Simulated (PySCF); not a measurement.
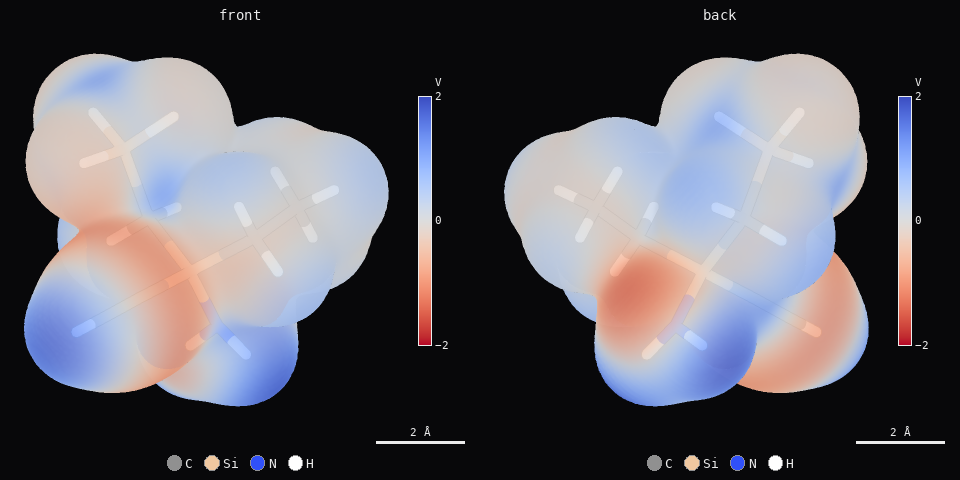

Figure. C$_{5}$H$_{13}$NSi$_{2}$. The electrostatic potential painted on the density surface at 0.002 e/bohr³, seen from the front and from behind; red is negative and blue positive.

Geometry: GFN2-xTB.

The calculation used PySCF, PBE0/pcSseg-1, SCF density, gas phase, non-relativistic.

Input file:

```
{"job": {"kind": "nmr", "xc": "PBE0", "basis": "pcSseg-1"}, "charge": 0, "multiplicity": 1}
C      1.102743    -0.506522     3.216543
C      0.544214    -0.497386     2.152037
Si    -0.354102    -0.502621     0.517231
N     -1.736052    -1.544294     0.458371
C      0.869170    -1.142026    -0.791935
C      0.326476    -1.038537    -2.211620
C     -0.982061     1.261036     0.184156
Si     0.368271     2.568112    -0.059223
H      1.601597    -0.507527     4.143622
H     -1.598064    -2.542023     0.466317
H     -2.550330    -1.306969     1.001424
H      1.122457    -2.181764    -0.580288
H      1.800158    -0.579085    -0.721966
H      1.035037    -1.446385    -2.931987
H      0.138288     0.000846    -2.472012
H     -0.608331    -1.586685    -2.303314
H     -1.616425     1.565913     1.016063
H     -1.624395     1.241622    -0.695399
H      1.204442     2.229164    -1.214824
H      1.206149     2.659955     1.138145
H     -0.258164     3.872119    -0.311813
```

Command:

```sh
OMP_NUM_THREADS=1 python probes_run.py task.json out
```

> Describe the electrostatic potential map.

The most negative region (about −1.2 V) lies over N4, the most positive (about +1.6 V) over H9, H10 and H11. N4 is a likely acceptor of a hydrogen bond.

> How polar is the molecule by this calculation?

Its dipole moment is 1.44 D.

Run time: the PBE0/pcSseg-1 NMR shielding run behind this (21 atoms in its input) took 1.8 min on one thread of Arm Neoverse N1, with a peak memory of 0.92 GiB. The host was shared with other jobs.
